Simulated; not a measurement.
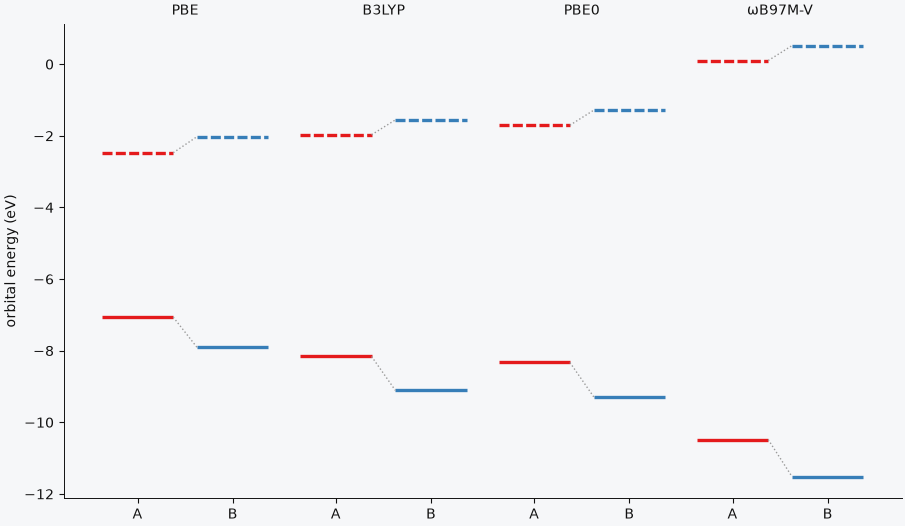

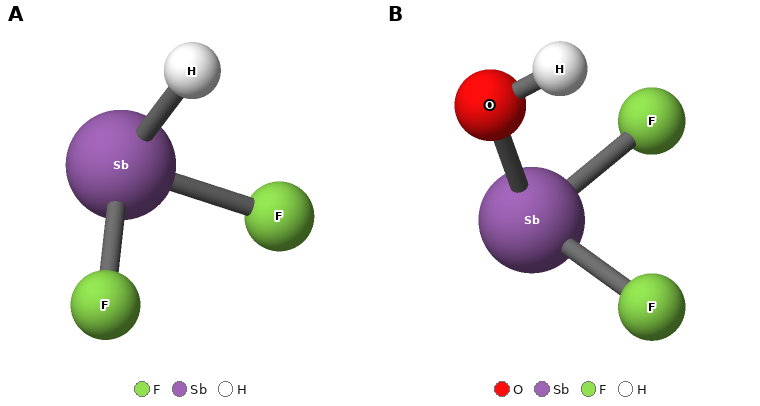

One change: A, SbHF₂ (SMILES [F][SbH][F]), becomes B, SbHOF₂ (SMILES [OH][Sb]([F])[F]). H on Sb is replaced by OH. HOMO (solid) and LUMO (dashed) computed in def2-TZVPP at PBE0-D4/def2-TZVP geometries, both minima by their frequencies, gas phase. Empty levels above zero depend strongly on the basis.

What does the change do to HOMO and LUMO?

Answer. PBE: the HOMO falls by 0.84 eV, the LUMO rises by 0.45 eV, and the separation goes from 4.59 to 5.89 eV. B3LYP: the HOMO falls by 0.95 eV, the LUMO rises by 0.42 eV, and the separation goes from 6.19 to 7.55 eV. PBE0: the HOMO falls by 0.96 eV, the LUMO rises by 0.42 eV, and the separation goes from 6.62 to 8.00 eV. ωB97M-V: the HOMO falls by 1.03 eV, the LUMO rises by 0.42 eV, and the separation goes from 10.58 to 12.04 eV.

Do the functionals agree on the effect?

Answer. They agree on the direction for both levels; the HOMO shift lies between −1.03 and −0.84 eV and the LUMO shift between 0.42 and 0.45 eV, while the separations themselves differ by up to 6.2 eV between functionals.

Caveats: core potentials past krypton; spin-orbit coupling is left out, and with Sb it can shift these values.
